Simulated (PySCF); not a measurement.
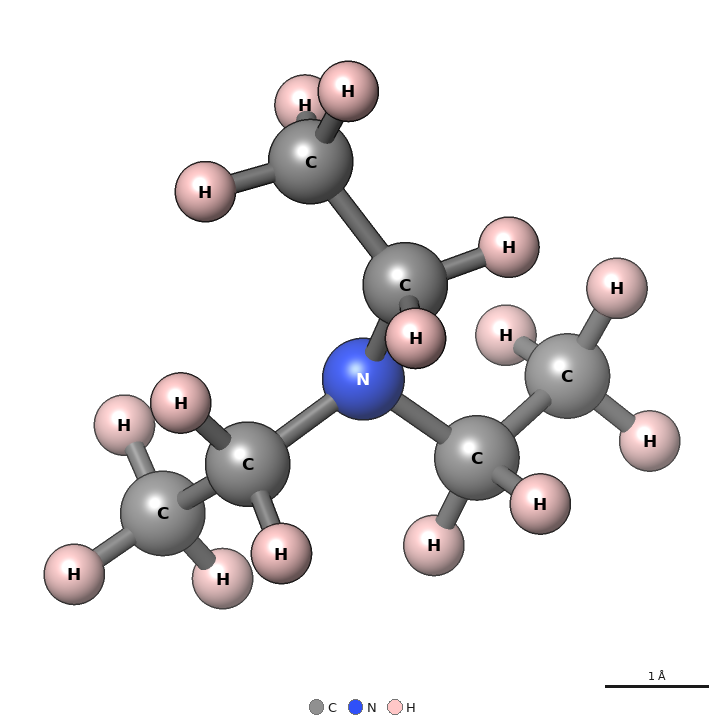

Atoms fade into the background with distance from the viewer. The computed structure is the end point of a PBE0-D3(BJ)/def2-SVP optimisation. No frequency run is at hand to confirm it as a minimum. Masses are those of the most abundant isotopes; constants are for the rigid equilibrium geometry.

Q: Classify the rotor and give the rotational constants (cm⁻¹).

A: An oblate symmetric top (C3): A = B = 0.0776, C = 0.0447 cm⁻¹.

The PBE0-D3(BJ)/def2-SVP geometry optimisation behind this (22 atoms in its input) took 1.8 min on one thread (processor not recorded).
